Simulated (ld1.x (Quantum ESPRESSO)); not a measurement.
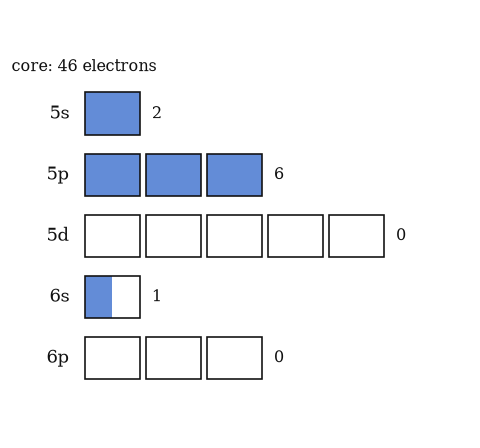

The valence shells of the reference configuration: a box for each of the 2l + 1 orbitals, shaded by the share of the shell that is filled, with the electron count at the right.

Pseudopotential generation for Cs (part 1 of 2)

- system: caesium (Cs, Z = 55), core [Kr] 4d10, reference valence 5s2 5p6 5d0 6s1 6p0, valence charge 9.
- method: PAW potential, PBE, scalar-relativistic, made with ld1.x (Quantum ESPRESSO) 7.5

Input file:
```
 &input
   title='Cs', zed=55., rel=1, dft='PBE', iswitch=3,
   config='[Xe] 5d0 6s1 6p0',
   nld=3, rlderiv=4.95, eminld=-4.0, emaxld=5.0, deld=0.02
 /
 &inputp
   pseudotype=3, lpaw=.true., tm=.true., lloc=-1, rcloc=2.75,
   nlcc=.true., new_core_ps=.true., rcore=2.55,
   which_augfun='BESSEL', rmatch_augfun=2.30,
   file_pseudopw='Cs.UPF', file_wfcaegen='ae.wfc', file_wfcncgen='nc.wfc', file_beta='beta', file_chi='chi', file_wfcusgen='us.wfc'
 /
6
5S  1  0   2.00   0.00  2.60  3.45  0.0
6S  2  0   1.00   0.00  2.60  3.45  0.0
5P  2  1   6.00   0.00  3.35  3.65  0.0
6P  3  1   0.00   0.00  3.35  3.65  0.0
5D  3  2   0.00   0.00  4.00  4.55  0.0
5D  3  2   0.00   0.87  4.00  4.55  0.0
 &test
   configts(1)='5s2 5p6 5d0 6s1 6p0'
 /
```

Input of the test run:
```
 &input
   title='Cs', zed=55., rel=1, dft='PBE', iswitch=2,
   config='[Xe] 5d0 6s1 6p0'
 /
 &test
   file_pseudo='Cs.UPF', nconf=8,
   configts(1)='5s2 5p6 5d0 6s1 6p0',
   configts(2)='5s2 5p6 5d0 6s0 6p0',
   configts(3)='5s2 5p6 5d0 6s0.5 6p0',
   configts(4)='5s2 5p6 5d0 6s0 6p1',
   configts(5)='5s2 5p5 5d0 6s1 6p0',
   configts(6)='5s1 5p6 5d0 6s1 6p0',
   configts(7)='5s2 5p6 5d0.5 6s0.5 6p0',
   configts(8)='5s2 5p6 5d1 6s0 6p0'
 /
```

Command:
```bash
ld1.x < Cs.in > Cs.out
```

Output:
```
     Program LD1 v.7.5
     --------------------------- All-electron run ----------------------------

     Cs
     scalar relativistic calculation

     atomic number is 55.00
     dft =PBE   lsd =0 sic =0 latt =0  beta=0.20 tr2=1.0E-14
     Exchange-correlation= PBE
                           (   1   4   3   4   0   0   0)
     mesh =1251 r(mesh) = 101.25750 a.u. xmin = -7.00 dx = 0.01250
     1 Ry =  13.60569312 eV, c = 137.03599908

     n l     nl                  e(Ry)          e(Ha)          e(eV)
     1 0     1S 1( 2.00)     -2631.2632     -1315.6316    -35800.1590
     2 0     2S 1( 2.00)      -412.7392      -206.3696     -5615.6028
     2 1     2P 1( 6.00)      -370.2338      -185.1169     -5037.2869
     3 0     3S 1( 2.00)       -85.8062       -42.9031     -1167.4532
     3 1     3P 1( 6.00)       -72.1296       -36.0648      -981.3729
     4 0     4S 1( 2.00)       -16.1912        -8.0956      -220.2926
     4 1     4P 1( 6.00)       -11.8194        -5.9097      -160.8113
     3 2     3D 1(10.00)       -52.0614       -26.0307      -708.3317
     5 0     5S 1( 2.00)        -1.9647        -0.9824       -26.7316
     5 1     5P 1( 6.00)        -0.9935        -0.4968       -13.5178
     4 2     4D 1(10.00)        -5.4572        -2.7286       -74.2490
     5 2     5D 1( 0.00)        -0.0282        -0.0141        -0.3837
     6 0     6S 1( 1.00)        -0.1533        -0.0767        -2.0862
     6 1     6P 1( 0.00)        -0.0543        -0.0271        -0.7384

     final scf error:  6.5E-15 reached in  27 iterations

     Etot =  -15573.867606 Ry,   -7786.933803 Ha, -211893.263387 eV

     Ekin =   16409.340735 Ry,    8204.670368 Ha,  223260.454391 eV
     Encl =  -37688.139950 Ry,  -18844.069975 Ha, -512773.266540 eV
     Eh   =    6088.920038 Ry,    3044.460019 Ha,   82843.977482 eV
     Exc  =    -383.988428 Ry,    -191.994214 Ha,   -5224.428720 eV

     normalization and overlap integrals

     s(1S/1S) =  1.000000  <r> =   0.0261  <r2> =    0.0009  r(max) =   0.0169
     s(2S/2S) =  1.000000  <r> =   0.1121  <r2> =    0.0148  r(max) =   0.0947
     s(2P/2P) =  1.000000  <r> =   0.0982  <r2> =    0.0118  r(max) =   0.0765
     s(3S/3S) =  1.000000  <r> =   0.2990  <r2> =    0.1022  r(max) =   0.2739
     s(3P/3P) =  1.000000  <r> =   0.2970  <r2> =    0.1023  r(max) =   0.2672
     s(4S/4S) =  1.000000  <r> =   0.6947  <r2> =    0.5447  r(max) =   0.6409
     s(4P/4P) =  1.000000  <r> =   0.7394  <r2> =    0.6221  r(max) =   0.6738
     s(3D/3D) =  1.000000  <r> =   0.2736  <r2> =    0.0884  r(max) =   0.2215
     s(5S/5S) =  1.000000  <r> =   1.7413  <r2> =    3.4190  r(max) =   1.5375
     s(5P/5P) =  1.000000  <r> =   2.0872  <r2> =    4.9775  r(max) =   1.7863
     s(4D/4D) =  1.000000  <r> =   0.8366  <r2> =    0.8151  r(max) =   0.7172
     s(5D/5D) =  1.000000  <r> =   6.2222  <r2> =   50.4685  r(max) =   3.5084
     s(6S/6S) =  1.000000  <r> =   5.6889  <r2> =   36.9488  r(max) =   4.7954
     s(6P/6P) =  1.000000  <r> =   8.0986  <r2> =   75.1784  r(max) =   6.7205

     ------------------------ End of All-electron run ------------------------

     --------------------- Generating PAW atomic setup --------------------

      Generating local potential from pseudized AE potential:
      Matching radius rcloc =   2.7500

      Local pseudo, rcloc= 2.767 Estimated cut-off energy=     3.29 Ry

      Computing core charge for nlcc:

       r > 2.57 : true rho core
      Core charge pseudized with two Bessel functions
      Integrated core pseudo-charge :   0.46
      Wfc-us  5S rcutus= 3.465  Estimated cut-off energy=     4.82 Ry
      Wfc-us  6S rcutus= 3.465  Estimated cut-off energy=     9.81 Ry
      Wfc-us  5P rcutus= 3.642  Estimated cut-off energy=     6.51 Ry
      Wfc-us  6P rcutus= 3.642  Estimated cut-off energy=    12.18 Ry
      Wfc-us  5D rcutus= 4.562  Estimated cut-off energy=     5.36 Ry
      Wfc-us  5D rcutus= 4.562  Estimated cut-off energy=     4.88 Ry

     Required augmentation: BESSEL   radius:    2.300000
     Suggested rho cutoff for augmentation:  18.41 Ry

     Estimated PAW energy = -415.699040 Ryd

     The PAW screened D coefficients
     0.48195     1.50765     0.00000     0.00000     0.00000     0.00000
     1.50765     1.17565     0.00000     0.00000     0.00000     0.00000
     0.00000     0.00000    -0.26659     0.28327     0.00000     0.00000
     0.00000     0.00000     0.28327     0.12892     0.00000     0.00000
     0.00000     0.00000     0.00000     0.00000    -0.00842     0.01629
     0.00000     0.00000     0.00000     0.00000     0.01629     0.14357

     The PAW descreened D coefficients (US)
     1.95835     0.01561     0.00000     0.00000     0.00000     0.00000
     0.01561    -0.38271     0.00000     0.00000     0.00000     0.00000
     0.00000     0.00000     1.93636    -0.35334     0.00000     0.00000
     0.00000     0.00000    -0.35334    -0.53251     0.00000     0.00000
     0.00000     0.00000     0.00000     0.00000     0.49961     0.89635
     0.00000     0.00000     0.00000     0.00000     0.89635     1.14623

     ------------------- End of pseudopotential generation -------------------

     --------------------------- All-electron run ----------------------------

     Cs
     scalar relativistic calculation

     atomic number is 55.00
     dft = SLA  PW   PBX  PBC   lsd =0 sic =0 latt =0  beta=0.20 tr2=1.0E-14
     Exchange-correlation=  SLA  PW   PBX  PBC
                           (   1   4   3   4   0   0   0)
     mesh =1251 r(mesh) = 101.25750 a.u. xmin = -7.00 dx = 0.01250
     1 Ry =  13.60569312 eV, c = 137.03599908

     n l     nl                  e(Ry)          e(Ha)          e(eV)
     1 0     1S 1( 2.00)     -2631.2632     -1315.6316    -35800.1590
     2 0     2S 1( 2.00)      -412.7392      -206.3696     -5615.6028
     2 1     2P 1( 6.00)      -370.2338      -185.1169     -5037.2869
     3 0     3S 1( 2.00)       -85.8062       -42.9031     -1167.4532
     3 1     3P 1( 6.00)       -72.1296       -36.0648      -981.3729
     4 0     4S 1( 2.00)       -16.1912        -8.0956      -220.2926
     4 1     4P 1( 6.00)       -11.8194        -5.9097      -160.8113
     3 2     3D 1(10.00)       -52.0614       -26.0307      -708.3317
     5 0     5S 1( 2.00)        -1.9647        -0.9824       -26.7316
     5 1     5P 1( 6.00)        -0.9935        -0.4968       -13.5178
     4 2     4D 1(10.00)        -5.4572        -2.7286       -74.2490
     5 2     5D 1( 0.00)        -0.0282        -0.0141        -0.3837
     6 0     6S 1( 1.00)        -0.1533        -0.0767        -2.0862
     6 1     6P 1( 0.00)        -0.0543        -0.0271        -0.7384

     final scf error:  6.5E-15 reached in  27 iterations

     Etot =  -15573.867606 Ry,   -7786.933803 Ha, -211893.263387 eV

     Ekin =   16409.340735 Ry,    8204.670368 Ha,  223260.454391 eV
     Encl =  -37688.139950 Ry,  -18844.069975 Ha, -512773.266540 eV
     Eh   =    6088.920038 Ry,    3044.460019 Ha,   82843.977482 eV
     Exc  =    -383.988428 Ry,    -191.994214 Ha,   -5224.428720 eV

     normalization and overlap integrals

     s(1S/1S) =  1.000000  <r> =   0.0261  <r2> =    0.0009  r(max) =   0.0169
     s(2S/2S) =  1.000000  <r> =   0.1121  <r2> =    0.0148  r(max) =   0.0947
     s(2P/2P) =  1.000000  <r> =   0.0982  <r2> =    0.0118  r(max) =   0.0765
     s(3S/3S) =  1.000000  <r> =   0.2990  <r2> =    0.1022  r(max) =   0.2739
     s(3P/3P) =  1.000000  <r> =   0.2970  <r2> =    0.1023  r(max) =   0.2672
     s(4S/4S) =  1.000000  <r> =   0.6947  <r2> =    0.5447  r(max) =   0.6409
     s(4P/4P) =  1.000000  <r> =   0.7394  <r2> =    0.6221  r(max) =   0.6738
     s(3D/3D) =  1.000000  <r> =   0.2736  <r2> =    0.0884  r(max) =   0.2215
     s(5S/5S) =  1.000000  <r> =   1.7413  <r2> =    3.4190  r(max) =   1.5375
     s(5P/5P) =  1.000000  <r> =   2.0872  <r2> =    4.9775  r(max) =   1.7863
     s(4D/4D) =  1.000000  <r> =   0.8366  <r2> =    0.8151  r(max) =   0.7172
     s(5D/5D) =  1.000000  <r> =   6.2222  <r2> =   50.4685  r(max) =   3.5084
     s(6S/6S) =  1.000000  <r> =   5.6889  <r2> =   36.9488  r(max) =   4.7954
     s(6P/6P) =  1.000000  <r> =   8.0986  <r2> =   75.1784  r(max) =   6.7205

     ------------------------ End of All-electron run ------------------------

     Computing logarithmic derivative in   4.94777
     Computing logarithmic derivative in   4.94777
     Computing the partial wave expansion
     R is outside the sphere for l=    0 j= 0.00
     R is outside the sphere for l=    0 j= 0.00
     R is outside the sphere for l=    1 j= 0.00
     R is outside the sphere for l=    1 j= 0.00
     R is outside the sphere for l=    2 j= 0.00
     R is outside the sphere for l=    2 j= 0.00

     ---------------------- Testing the pseudopotential ----------------------

     Cs
     scalar relativistic calculation

     atomic number is 55.00   valence charge is  9.00
     dft = SLA  PW   PBX  PBC   lsd =0 sic =0 latt =0  beta=0.20 tr2=1.0E-14
     mesh =1251 r(mesh) = 101.25750 xmin = -7.00 dx = 0.01250

     n l     nl             e AE (Ry)        e PS (Ry)    De AE-PS (Ry)
     1 0     5S   1( 2.00)       -1.96474       -1.96473       -0.00001
     2 1     5P   1( 6.00)       -0.99354       -0.99353       -0.00001
     3 2     5D   1( 0.00)       -0.02820       -0.02820       -0.00000
     2 0     6S   1( 1.00)       -0.15333       -0.15333       -0.00000
     3 1     6P   1( 0.00)       -0.05427       -0.05427       -0.00000

     eps = 7.8E-17  iter =  6

     Etot =  -15573.867606 Ry,   -7786.933803 Ha, -211893.263387 eV
     Etotps =  -415.699036 Ry,    -207.849518 Ha,   -5655.873511 eV

     Ekin =      73.197510 Ry,      36.598755 Ha,     995.902852 eV
     Encl =    -137.164965 Ry,     -68.582483 Ha,   -1866.224428 eV
     Ehrt =      32.256877 Ry,      16.128438 Ha,     438.877168 eV
     Ecxc =    -383.988457 Ry,    -191.994228 Ha,   -5224.429103 eV
     (Ecc =      -0.220569 Ry,      -0.110285 Ha,      -3.001001 eV)

     ---------------------- End of pseudopotential test ----------------------
```

Output of the test run (extracts):
```
     ---------------------- Testing the pseudopotential ----------------------

     Cs
     scalar relativistic calculation

     atomic number is 55.00   valence charge is  9.00
     dft =SLA  PW   PBX  PBC   lsd =0 sic =0 latt =0  beta=0.20 tr2=1.0E-14
     mesh =1251 r(mesh) = 101.25750 xmin = -7.00 dx = 0.01250

     n l     nl             e AE (Ry)        e PS (Ry)    De AE-PS (Ry)
     1 0     5S   1( 2.00)       -1.96474       -1.96473       -0.00001
     2 1     5P   1( 6.00)       -0.99354       -0.99353       -0.00001
     3 2     5D   1( 0.00)       -0.02820       -0.02820       -0.00000
     2 0     6S   1( 1.00)       -0.15333       -0.15333       -0.00000
     3 1     6P   1( 0.00)       -0.05427       -0.05427       -0.00000

     eps = 1.0E-16  iter =  6

     Etot =  -15573.867606 Ry,   -7786.933803 Ha, -211893.263388 eV
     Etotps =  -415.699036 Ry,    -207.849518 Ha,   -5655.873511 eV

     Ekin =      73.197510 Ry,      36.598755 Ha,     995.902852 eV
     Encl =    -137.164965 Ry,     -68.582483 Ha,   -1866.224428 eV
     Ehrt =      32.256877 Ry,      16.128438 Ha,     438.877168 eV
     Ecxc =    -383.988457 Ry,    -191.994228 Ha,   -5224.429103 eV
     (Ecc =      -0.220569 Ry,      -0.110285 Ha,      -3.001001 eV)

     ---------------------- End of pseudopotential test ----------------------

     ---------------------- Testing the pseudopotential ----------------------

     Cs
     scalar relativistic calculation

     atomic number is 55.00   valence charge is  9.00
     dft =SLA  PW   PBX  PBC   lsd =0 sic =0 latt =0  beta=0.20 tr2=1.0E-14
     mesh =1251 r(mesh) = 101.25750 xmin = -7.00 dx = 0.01250

     n l     nl             e AE (Ry)        e PS (Ry)    De AE-PS (Ry)
     1 0     5S   1( 2.00)       -2.34740       -2.34771        0.00030
     2 1     5P   1( 6.00)       -1.37222       -1.37240        0.00018
     3 2     5D   1( 0.00)       -0.32319       -0.32323        0.00004
     2 0     6S   1( 0.00)       -0.41445       -0.41438       -0.00007
     3 1     6P   1( 0.00)       -0.25144       -0.25210        0.00066

     eps = 6.5E-15  iter = 10

     Etot =  -15573.583621 Ry,   -7786.791811 Ha, -211889.399574 eV
     Etotps =  -415.415046 Ry,    -207.707523 Ha,   -5652.009634 eV
     dEtot_ae =       0.283985 Ry
     dEtot_ps =       0.283990 Ry,   Delta E=      -0.000005 Ry

     Ekin =      72.832199 Ry,      36.416100 Ha,     990.932550 eV
     Encl =    -133.495030 Ry,     -66.747515 Ha,   -1816.292414 eV
     Ehrt =      29.034580 Ry,      14.517290 Ha,     395.035583 eV
     Ecxc =    -383.786795 Ry,    -191.893397 Ha,   -5221.685352 eV
     (Ecc =      -0.220569 Ry,      -0.110285 Ha,      -3.001001 eV)

     ---------------------- End of pseudopotential test ----------------------

     ---------------------- Testing the pseudopotential ----------------------

     Cs
     scalar relativistic calculation

     atomic number is 55.00   valence charge is  9.00
     dft =SLA  PW   PBX  PBC   lsd =0 sic =0 latt =0  beta=0.20 tr2=1.0E-14
     mesh =1251 r(mesh) = 101.25750 xmin = -7.00 dx = 0.01250

     n l     nl             e AE (Ry)        e PS (Ry)    De AE-PS (Ry)
     1 0     5S   1( 2.00)       -2.14318       -2.14330        0.00012
     2 1     5P   1( 6.00)       -1.17062       -1.17070        0.00008
     3 2     5D   1( 0.00)       -0.16437       -0.16440        0.00003
     2 0     6S   1( 0.50)       -0.28179       -0.28178       -0.00001
     3 1     6P   1( 0.00)       -0.15685       -0.15693        0.00008

     eps = 7.5E-15  iter =  9

     Etot =  -15573.759516 Ry,   -7786.879758 Ha, -211891.792741 eV
     Etotps =  -415.590936 Ry,    -207.795468 Ha,   -5654.402738 eV
     dEtot_ae =       0.108090 Ry
     dEtot_ps =       0.108100 Ry,   Delta E=      -0.000009 Ry

     Ekin =      73.061944 Ry,      36.530972 Ha,     994.058392 eV
     Encl =    -135.475369 Ry,     -67.737685 Ha,   -1843.236300 eV
     Ehrt =      30.713822 Ry,      15.356911 Ha,     417.882838 eV
     Ecxc =    -383.891333 Ry,    -191.945666 Ha,   -5223.107668 eV
     (Ecc =      -0.220569 Ry,      -0.110285 Ha,      -3.001001 eV)

     ---------------------- End of pseudopotential test ----------------------
```

(Continued in part 2.) Outcome of the run: generated, but the overlap operator is not positive, so unusable.

The calculation behind this took 1.4 s of wall time on one thread (processor not recorded).
